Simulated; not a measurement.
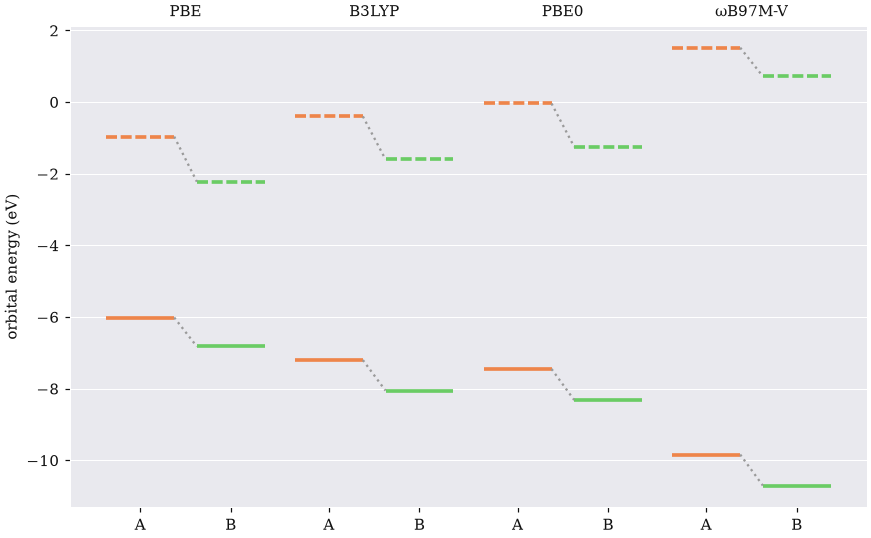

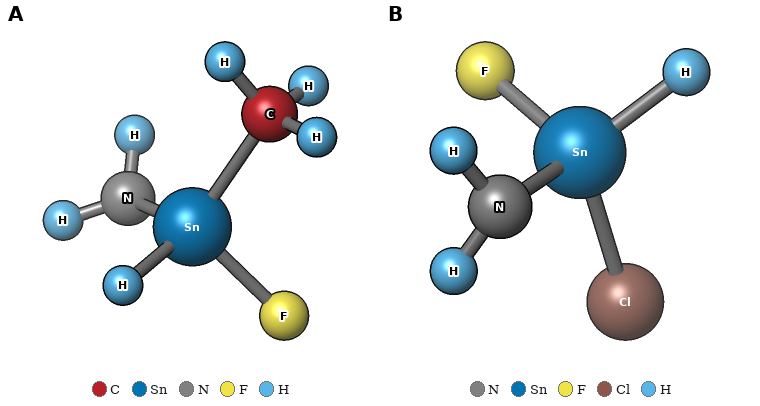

One change: A, CH₆FNSn (SMILES [CH3][Sn@@H]([NH2])[F]), becomes B, SnNH₃ClF (SMILES [NH2][Sn@H]([F])[Cl]). CH₃ on Sn is replaced by Cl. HOMO (solid) and LUMO (dashed) computed in def2-TZVPP at PBE0-D4/def2-TZVP geometries, both minima by their frequencies, gas phase. Empty levels above zero depend strongly on the basis.

Q: What does the change do to HOMO and LUMO?

A: PBE: the HOMO falls by 0.81 eV, the LUMO falls by 1.26 eV, and the separation goes from 5.05 to 4.60 eV. B3LYP: the HOMO falls by 0.85 eV, the LUMO falls by 1.20 eV, and the separation goes from 6.80 to 6.45 eV. PBE0: the HOMO falls by 0.87 eV, the LUMO falls by 1.21 eV, and the separation goes from 7.41 to 7.07 eV. ωB97M-V: the HOMO falls by 0.87 eV, the LUMO falls by 0.80 eV, and the separation goes from 11.36 to 11.42 eV.

Q: Do the functionals agree on the effect?

A: They agree on the direction for both levels; the HOMO shift lies between −0.87 and −0.81 eV and the LUMO shift between −1.26 and −0.80 eV, while the separations themselves differ by up to 6.8 eV between functionals.

Note: core potentials past krypton; spin-orbit coupling is left out, and with Sn it can shift these values.
